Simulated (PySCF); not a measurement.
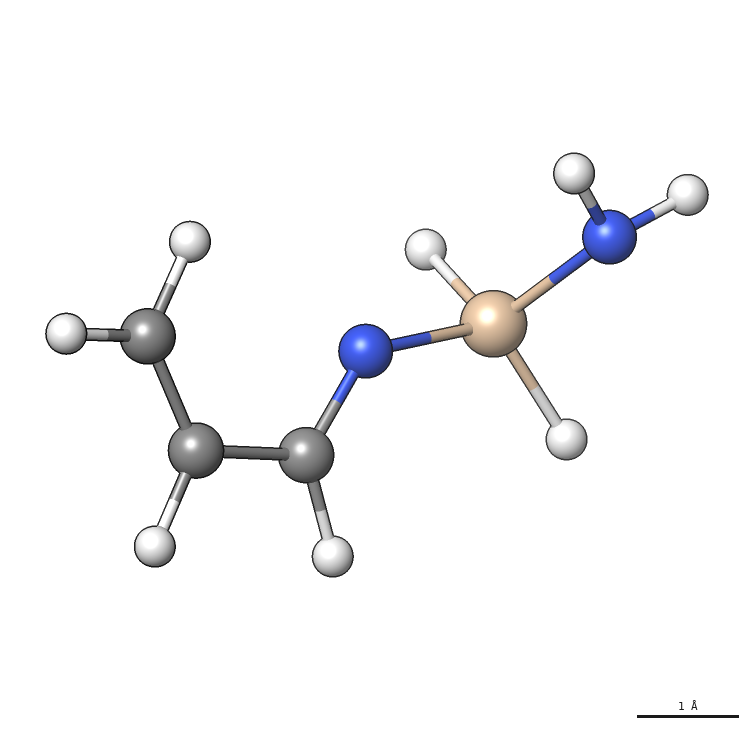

The picture shows a molecular structure as a ball-and-stick model. Colours: carbon grey, nitrogen blue, silicon light orange, hydrogen white.

The computed structure is the end point of a GFN2-xTB optimisation. No frequency run is at hand to confirm it as a minimum.

Describe the molecule.

The molecule is C3H8N2Si. SMILES: `C=C/C=N/[SiH2]N`. It has no ring. Among its groups: alkene, imine, Si–H bond, Si–N bond. This geometry has C1 symmetry. Coordination, clear cases only: 3 C trigonal planar; 1 N bent; 1 Si tetrahedral.

The TDDFT wB97X-D/def2-SVPD run behind this (14 atoms in its input) needed 54 s on one thread of Arm Neoverse N1, with a peak memory of 0.77 GiB. The host was shared with other jobs, which can slow a run.
